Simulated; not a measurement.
# Geometry relaxation of CCuFO

- system: CCuFO (Cu(CO)F)
- method: RKS wB97X-V/def2-SVP

Figures and captions count atoms from 1; the log counts them from 0 in places.

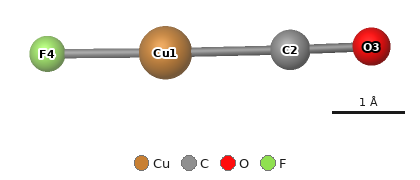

The input geometry (ball-and-stick view, seen at a tilt; atoms are numbered from 1 in the order of the input). Sticks mark near contacts.

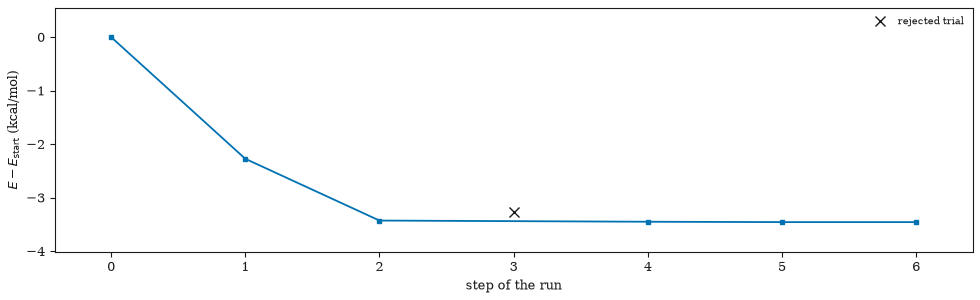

Progress of the relaxation, step by step (the first geometry is step 0 here and step 1 in the log).

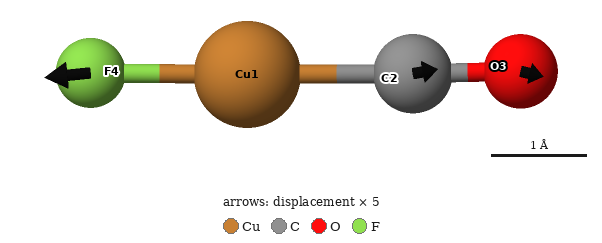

The starting structure with the displacements as black arrows, magnified 5 times (ball-and-stick view, seen on its broad side). The two geometries are laid on each other by the best rigid fit. The largest move after the best rigid fit is that of F4, 0.098 Å. Largest moves by element: F 0.098 Å, C 0.054 Å, O 0.050 Å, Cu 0.013 Å. Among the contacts that change: Cu1–F4 1.650 → 1.744 Å, Cu1–C2 1.744 → 1.801 Å, C2–O3 1.136 → 1.131 Å. Over 6 geometry steps the energy falls by 3.46 kcal/mol. The largest force component goes from 2.8 to 0.00027 eV/Å. The line search rejected the trial step at point 3 (counted from 0) and went back. (Atoms are counted from 1 in the order of the input.)

The input that produced these results follows, with the program's output.

The input
```yaml
crystal:
  periodic: [false, false, false]
  atoms:
    - { symbol: Cu, position_ang: [-0.01612, 0.01063, -0.74331] }
    - { symbol: C, position_ang: [0.00102, 0.0009, 1.00075] }
    - { symbol: O, position_ang: [0.03073, -0.01253, 2.1359] }
    - { symbol: F, position_ang: [-0.01563, 0.00099, -2.39334] }
basis:
  gaussian: { orbitals: def2-SVP }
hamiltonian:
  xc: { name: wB97X-V }
output:
  forces: true
relax:
  f_tol: 0.003
  max_steps: 120
```

Run as:
```bash
dft run input.yaml --threads 1 --pin off --max-ram 2560MiB --backend cpu --events-out ev --progress --plain --runs-dir out
```

Log
```
The last accepted step is kept in [file] (removed where the run ends without a failure and the disk answers)
Engine: dft, aarch64-unknown-linux-gnu
Functional definition: wB97X-V
  parameter omega = 0.3/bohr
  parameter cx = 0.167
  parameter cx1 = 0.603
  parameter cx2 = 1.194
  parameter css0 = 0.556
  parameter css1 = -0.257
  parameter cos0 = 1.219
  parameter cos1 = -1.850
  parameter b = 6.0
  parameter c = 0.01
  exchange = spin_sum(e_x_unif_sr(omega)*poly(b97_u_x, 1 - cx, cx1, cx2)) + cx*exact_x_sr(omega) + exact_x_lr(omega)
  correlation = spin_sum(e_c_pw_same_spin*poly(b97_u_same, css0, css1))
      + integral(e_c_pw_opposite_spin*poly(b97_u_opposite, cos0, cos1)) + vv10(b, c)
816 factors; integrals over basis functions are off by at most 3.9e-4 eV
162 factors; integrals over basis functions are off by at most 2.0e-6 eV
mean field evaluation 1: about -50418.9916 eV, gradient 5.7e1 eV
mean field evaluation 2: about -50394.3469 eV, gradient 1.6e2 eV
mean field evaluation 4: about -50424.7567 eV, gradient 8.6e0 eV
mean field evaluation 8: about -50424.9218 eV, gradient 3.5e-1 eV
mean field evaluation 16: about -50424.9222 eV, gradient 9.3e-5 eV
mean field -50424.92215009 eV, -1853.0817097760 hartree, gradient 3.2e-5 eV, S^2 0.000000; 0 other end points of the search recorded, 0 dependent functions left out
the calculation of the forces begins
reference -50424.92214693 eV, -1853.0817096598 hartree; 26, 26 occupied and 47, 47 virtual orbitals, 816 factors
relax step   1: F+E_penalty+E_count = -50424.92215009 eV  Δ(F+E_penalty+E_count) = +0.000e0 eV  max|allowed force component| = 2.845e0 eV/Å  Δτ_max = 0.0000 Å  (31 SCF iters, accepted)
these checks for a lower state are left out or cut short: starts, cluster_reference, orbital_swaps, neighbouring_geometries, increment
816 factors; integrals over basis functions are off by at most 4.3e-4 eV
162 factors; integrals over basis functions are off by at most 2.0e-6 eV
mean field -50425.02073835 eV, -1853.0853328278 hartree, gradient 1.2e-5 eV, S^2 0.000000; 0 other end points of the search recorded, 0 dependent functions left out
the calculation of the forces begins
reference -50425.02073521 eV, -1853.0853327123 hartree; 26, 26 occupied and 47, 47 virtual orbitals, 816 factors
relax step   2: F+E_penalty+E_count = -50425.02073835 eV  Δ(F+E_penalty+E_count) = -9.859e-2 eV  max|allowed force component| = 1.498e0 eV/Å  Δτ_max = 0.0372 Å  (38 SCF iters, accepted)
these checks for a lower state are left out or cut short: starts, cluster_reference, orbital_swaps, neighbouring_geometries, increment
816 factors; integrals over basis functions are off by at most 4.6e-4 eV
162 factors; integrals over basis functions are off by at most 2.1e-6 eV
mean field evaluation 32: about -50425.0708 eV, gradient 1.2e-5 eV
mean field -50425.07078838 eV, -1853.0871721323 hartree, gradient 1.2e-5 eV, S^2 0.000000; 0 other end points of the search recorded, 0 dependent functions left out
the calculation of the forces begins
reference -50425.07078525 eV, -1853.0871720175 hartree; 26, 26 occupied and 47, 47 virtual orbitals, 816 factors
relax step   3: F+E_penalty+E_count = -50425.07078838 eV  Δ(F+E_penalty+E_count) = -5.005e-2 eV  max|allowed force component| = 1.906e-1 eV/Å  Δτ_max = 0.0514 Å  (39 SCF iters, accepted)
these checks for a lower state are left out or cut short: starts, cluster_reference, orbital_swaps, neighbouring_geometries, increment
816 factors; integrals over basis functions are off by at most 4.6e-4 eV
162 factors; integrals over basis functions are off by at most 2.1e-6 eV
mean field -50425.06412611 eV, -1853.0869272986 hartree, gradient 2.7e-5 eV, S^2 0.000000; 0 other end points of the search recorded, 0 dependent functions left out
the calculation of the forces begins
reference -50425.06412299 eV, -1853.0869271839 hartree; 26, 26 occupied and 47, 47 virtual orbitals, 816 factors
relax step   4: F+E_penalty+E_count = -50425.06412611 eV  Δ(F+E_penalty+E_count) = +6.662e-3 eV  max|allowed force component| = 1.463e0 eV/Å  Δτ_max = 0.0106 Å  (37 SCF iters, rejected (line search))
these checks for a lower state are left out or cut short: starts, cluster_reference, orbital_swaps, neighbouring_geometries, increment
816 factors; integrals over basis functions are off by at most 4.6e-4 eV
162 factors; integrals over basis functions are off by at most 2.1e-6 eV
mean field -50425.07174511 eV, -1853.0872072917 hartree, gradient 2.6e-5 eV, S^2 0.000000; 0 other end points of the search recorded, 0 dependent functions left out
the calculation of the forces begins
reference -50425.07174199 eV, -1853.0872071769 hartree; 26, 26 occupied and 47, 47 virtual orbitals, 816 factors
relax step   5: F+E_penalty+E_count = -50425.07174511 eV  Δ(F+E_penalty+E_count) = -9.567e-4 eV  max|allowed force component| = 6.549e-2 eV/Å  Δτ_max = 0.0052 Å  (31 SCF iters, accepted)
these checks for a lower state are left out or cut short: starts, cluster_reference, orbital_swaps, neighbouring_geometries, increment
816 factors; integrals over basis functions are off by at most 4.7e-4 eV
162 factors; integrals over basis functions are off by at most 2.1e-6 eV
mean field -50425.07204650 eV, -1853.0872183675 hartree, gradient 2.5e-5 eV, S^2 0.000000; 0 other end points of the search recorded, 0 dependent functions left out
the calculation of the forces begins
reference -50425.07204338 eV, -1853.0872182528 hartree; 26, 26 occupied and 47, 47 virtual orbitals, 816 factors
relax step   6: F+E_penalty+E_count = -50425.07204650 eV  Δ(F+E_penalty+E_count) = -3.014e-4 eV  max|allowed force component| = 5.700e-3 eV/Å  Δτ_max = 0.0066 Å  (38 SCF iters, accepted)
these checks for a lower state are left out or cut short: starts, cluster_reference, orbital_swaps, neighbouring_geometries, increment
816 factors; integrals over basis functions are off by at most 4.6e-4 eV
162 factors; integrals over basis functions are off by at most 2.1e-6 eV
mean field -50425.07204991 eV, -1853.0872184929 hartree, gradient 6.4e-5 eV, S^2 0.000000; 0 other end points of the search recorded, 0 dependent functions left out
the calculation of the forces begins
reference -50425.07204679 eV, -1853.0872183782 hartree; 26, 26 occupied and 47, 47 virtual orbitals, 816 factors
relax step   7: F+E_penalty+E_count = -50425.07204991 eV  Δ(F+E_penalty+E_count) = -3.412e-6 eV  max|allowed force component| = 2.714e-4 eV/Å  Δτ_max = 0.0010 Å  (26 SCF iters, accepted)
816 factors; integrals over basis functions are off by at most 4.6e-4 eV
162 factors; integrals over basis functions are off by at most 2.1e-6 eV
mean field evaluation 64: about -50425.0136 eV, gradient 8.1e-1 eV
mean field -50425.07204991 eV, -1853.0872184929 hartree, gradient 6.4e-5 eV, S^2 0.000000; 1 other end points of the search recorded, 0 dependent functions left out
the calculation of the forces begins
reference -50425.07204679 eV, -1853.0872183782 hartree; 26, 26 occupied and 47, 47 virtual orbitals, 816 factors
Total energy: -50425.07204679 eV, -1853.0872183782 hartree
Atom 0 at    -0.007337     0.002308    -0.747323 Å, force    -0.000069    -0.000070     0.000035 eV/Å
Atom 1 at     0.010151    -0.003109     1.054015 Å, force     0.000271    -0.000043    -0.000139 eV/Å
Atom 2 at     0.021298    -0.006595     2.184484 Å, force    -0.000179     0.000057     0.000096 eV/Å
Atom 3 at    -0.024112     0.007385    -2.491176 Å, force    -0.000023     0.000056     0.000008 eV/Å
Dipole moment:     0.009617    -0.002914     0.999917 e Å
```

Trajectory as extended XYZ (Å, eV, eV/Å), 7 frames, from step=1 to step=7
```
4
Properties=species:S:1:pos:R:3:forces:R:3 step=1 energy=-50424.92215
Cu   -0.0161    0.0106   -0.7433   -0.0154   0.0053   1.8876
C     0.0010    0.0009    1.0008    0.0522  -0.0076   1.4082
O     0.0307   -0.0125    2.1359   -0.0331   0.0091  -0.4508
F    -0.0156    0.0010   -2.3933   -0.0036  -0.0068  -2.8449
4
Properties=species:S:1:pos:R:3:forces:R:3 step=2 energy=-50425.02074
Cu   -0.0153    0.0096   -0.7416   -0.0095  -0.0013   0.8733
C     0.0022    0.0006    1.0203    0.0338  -0.0040   0.6633
O     0.0298   -0.0120    2.1518   -0.0194   0.0050  -0.0383
F    -0.0167    0.0018   -2.4305   -0.0049   0.0004  -1.4982
4
Properties=species:S:1:pos:R:3:forces:R:3 step=3 energy=-50425.07079
Cu   -0.0131    0.0071   -0.7458   -0.0043  -0.0028   0.0836
C     0.0045   -0.0001    1.0483    0.0218  -0.0063   0.1906
O     0.0276   -0.0106    2.1794   -0.0147   0.0060  -0.0872
F    -0.0191    0.0036   -2.4819   -0.0028   0.0031  -0.1870
4
Properties=species:S:1:pos:R:3:forces:R:3 step=4 energy=-50425.06413 accepted=F
Cu   -0.0103    0.0031   -0.7444    0.0165  -0.0011   0.0048
C     0.0118   -0.0027    1.0554   -0.0311   0.0055  -1.4149
O     0.0211   -0.0072    2.1752    0.0208  -0.0053   1.4633
F    -0.0226    0.0067   -2.4862   -0.0061   0.0009  -0.0533
4
Properties=species:S:1:pos:R:3:forces:R:3 step=5 energy=-50425.07175
Cu   -0.0129    0.0066   -0.7458   -0.0002  -0.0032   0.0052
C     0.0057   -0.0005    1.0513    0.0124  -0.0041   0.0378
O     0.0267   -0.0102    2.1815   -0.0089   0.0042   0.0225
F    -0.0195    0.0040   -2.4870   -0.0033   0.0031  -0.0655
4
Properties=species:S:1:pos:R:3:forces:R:3 step=6 energy=-50425.07205
Cu   -0.0083    0.0025   -0.7472    0.0027   0.0018  -0.0052
C     0.0101   -0.0025    1.0539   -0.0021  -0.0034   0.0057
O     0.0217   -0.0071    2.1844    0.0006   0.0019  -0.0018
F    -0.0235    0.0071   -2.4911   -0.0012  -0.0003   0.0013
4
Properties=species:S:1:pos:R:3:forces:R:3 step=7 energy=-50425.07205
Cu   -0.0073    0.0023   -0.7473   -0.0001  -0.0001   0.0000
C     0.0102   -0.0031    1.0540    0.0003   0.0000  -0.0001
O     0.0213   -0.0066    2.1845   -0.0002   0.0001   0.0001
F    -0.0241    0.0074   -2.4912    0.0000   0.0001   0.0000
```

Summary

- outcome: converged
- total energy: −50425.0720 eV
- mean-field energy: −50425.0720 eV
- largest force (length of the vector) at the end: under 0.001 eV/Å
- hardware: 1 thread of Arm Neoverse V2, 24 GiB of memory available, shared host
- wall time: 59 s
- peak memory: 0.21 GiB
